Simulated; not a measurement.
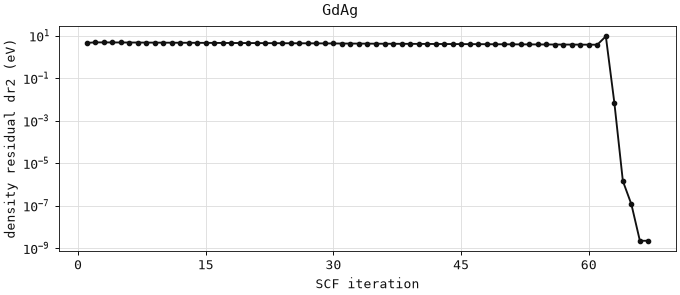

The plot shows the SCF iterations of a calculation: density residual dr2. dr2 is the charge part; the magnetisation has a residual of its own.

GdAg (2 atoms in the cell), run with an electronic-structure code.

```
crystal:
  lattice:
    - [3.6085864071, 0.0, 0.0]
    - [0.0, 3.6085864071, 0.0]
    - [0.0, 0.0, 3.6085864071]
  atoms:
    - { symbol: Gd, position: [0.0, 0.0, 0.0], spin: 7.64 }
    - { symbol: Ag, position: [0.5, 0.5, 0.5] }
basis:
  ecutwfc: 420
kpoints:
  mp_grid: { grid: [8, 8, 8] }
hamiltonian:
  xc: pbesol
scf:
  occupations: { method: gaussian, width: 0.05 }
  lower_state_search: "off"
  mixing: { algorithm: anderson, beta: 0.001, ndim: 1 }
  max_iter: 100
output:
  forces: true
  eigenvalues: true
  stress: true
magnetization:
  spin_polarized: true
```

Launched with:
```bash
dft run input.yaml --threads 8 --pin off --max-ram 14336MiB --backend cpu --events-out ev --progress --plain --runs-dir out
```

Q: Was self-consistency reached?

A: It converged, after 67 iterations. Up to iteration 61 density mixing fails to converge: the residual only creeps down, by about 0.5 % a step, and is still near 4. After iteration 61 the program gave up density mixing and went on by direct minimisation of the free energy, which closed the SCF. The program keeps the magnetisation out of the quasi-Newton mixer until iteration 30 and then restarts the mixer with it.

Q: Is anything amiss with this input?

A: The input holds an odd setting (mixing far too weak). The SCF closed; whether the result suffers can't be told from this run alone.

Time and hardware: the run behind this (2 atoms in its input) took 5.3 s (wall time) on 8 threads of Intel Xeon 6975P-C (Granite Rapids), with a peak memory of 0.55 GiB. The host was shared with other jobs. The program was a development build.
